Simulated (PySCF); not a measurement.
## Electronic structure of C5H8O (isopropenyl methyl ketone) in real space

```
atom    x (Å)    y (Å)    z (Å)
   C  -1.6334  -1.1789  -0.1063
   C  -0.6277  -0.3060  -0.0906
   C  -0.7914   1.1142  -0.5353
   C   0.7033  -0.7757   0.3916
   C   1.8121   0.2464   0.4283
   O   0.8865  -1.9206   0.7402
   H  -2.6228  -0.9139  -0.4387
   H  -1.4771  -2.1930   0.2216
   H  -0.5552   1.8032   0.2735
   H  -1.8162   1.2923  -0.8509
   H  -0.1300   1.3371  -1.3710
   H   2.7229  -0.2244   0.7897
   H   1.9854   0.6530  -0.5652
   H   1.5428   1.0659   1.0909
```

Geometry: GFN2-xTB.

The calculation used PBE0/pcSseg-1, SCF density, gas phase, non-relativistic in PySCF 2.14.0.

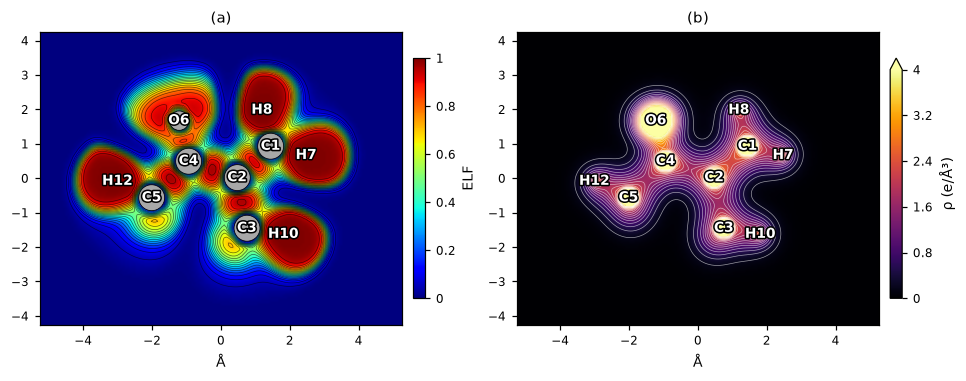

Figure 1. (a) electron localisation function; (b) total electron density on the plane of atoms C4, C5 and H12. Grey discs cover the atomic cores in the ELF map.

Question: Read the bonding off the picture.

Answer:
- Atoms in the plane: C, O and H.
- C–O (1.21 Å): ρ at the midpoint is about 3.3 e/Å³; the ELF peaks at about 0.85 between the atoms (a multiple bond).
- C–C (1.33 Å): ρ at the midpoint is about 2.3 e/Å³; the ELF peaks at about 0.95 between the atoms: a multiple bond.
- C–H (1.08 Å): ρ is about 2 e/Å³ halfway; the ELF climbs to about 1 towards the hydrogen, as it does in any bond to H (an ordinary covalent bond to hydrogen).
- C–C (1.49 Å): ρ is about 1.8 e/Å³ halfway; the ELF peaks at about 0.95 between the atoms: localised, covalent bonding.
- The ELF also peaks beside O6, away from the bonds: lone-pair regions.

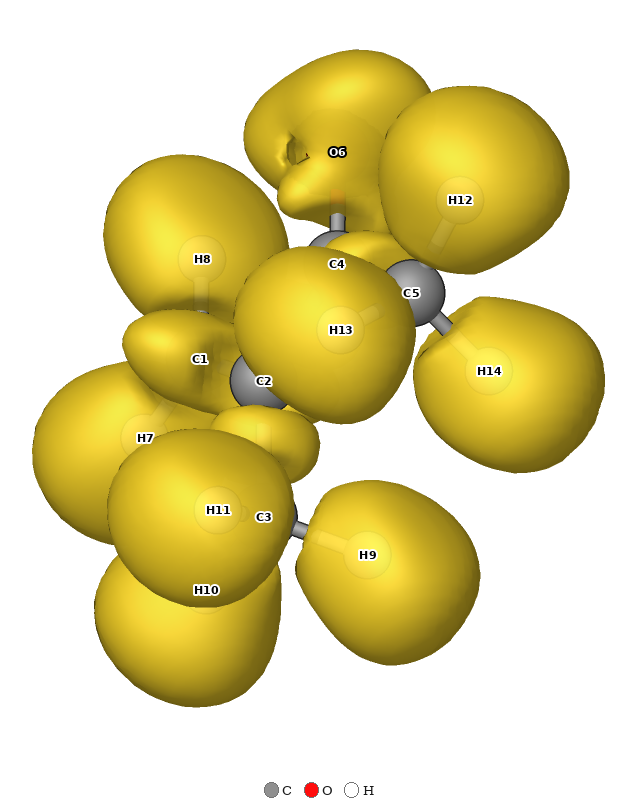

Figure 2. Isosurface of the ELF at 0.75 (yellow), seen at an oblique angle. Only the valence region is drawn (cores and ρ < 0.01 e/Å³ removed).

Question: What do the ELF domains correspond to?

Answer: The surface consists of four regions between bonded C–C atoms (shared pairs), eight regions around hydrogen nuclei and one region on O in which the atom's valence shell and bonds are merged.

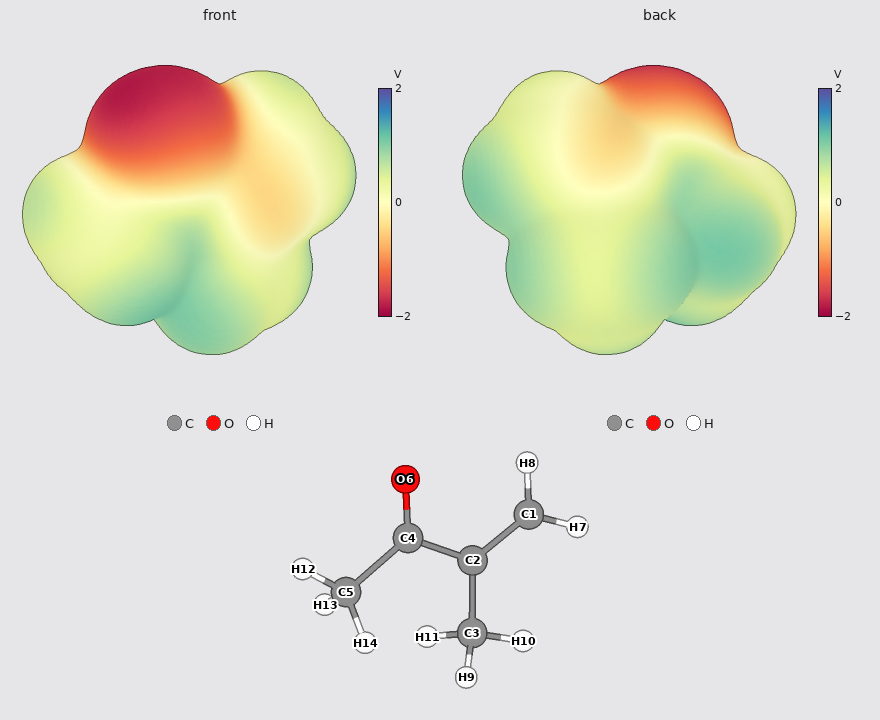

Figure 3. The molecular electrostatic potential painted on the density surface at 0.002 e/bohr³, seen from the front and from behind; the colour scale runs from red (negative) to blue (positive). The bare structure is drawn below in the same view.

Question: Where is the surface potential most negative and most positive?

Answer: The most negative region (about −1.8 V) lies over O6, the most positive (about +1.1 V) over H9, H11, H13 and H14. O6 is a likely acceptor of a hydrogen bond.

Question: How polar is the molecule by this calculation?

Answer: Its dipole moment is 3.07 D.

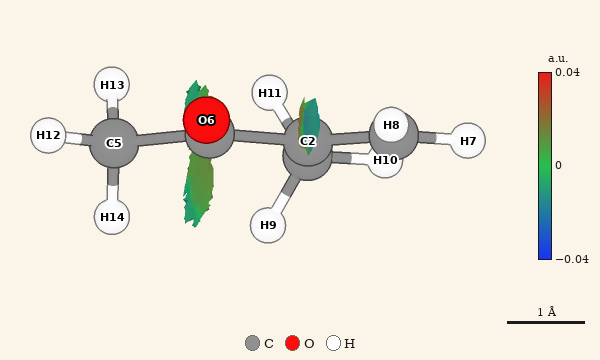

Figure 4. Non-covalent interaction (NCI) plot: the surface where the reduced density gradient is 0.5, for densities under 0.05 a.u., coloured by sign(λ₂)ρ; seen from one side.

Question: Identify the weak interactions.

Answer: Between H8 and C1 on one side and O6 and C4 on the other: a weak contact, attractive (blue-green) on one side and crowded (olive to red) on the other; between C3 and H11 on one side and C5 and H13 on the other: a weak contact, attractive (blue-green) on one side and crowded (olive to red) on the other.

Timing: the PBE0/pcSseg-1 NMR shielding run behind this (14 atoms in its input) needed 14 s of wall time on one thread of Arm Neoverse V2, with a peak memory of 0.69 GiB. The host was shared with other jobs.
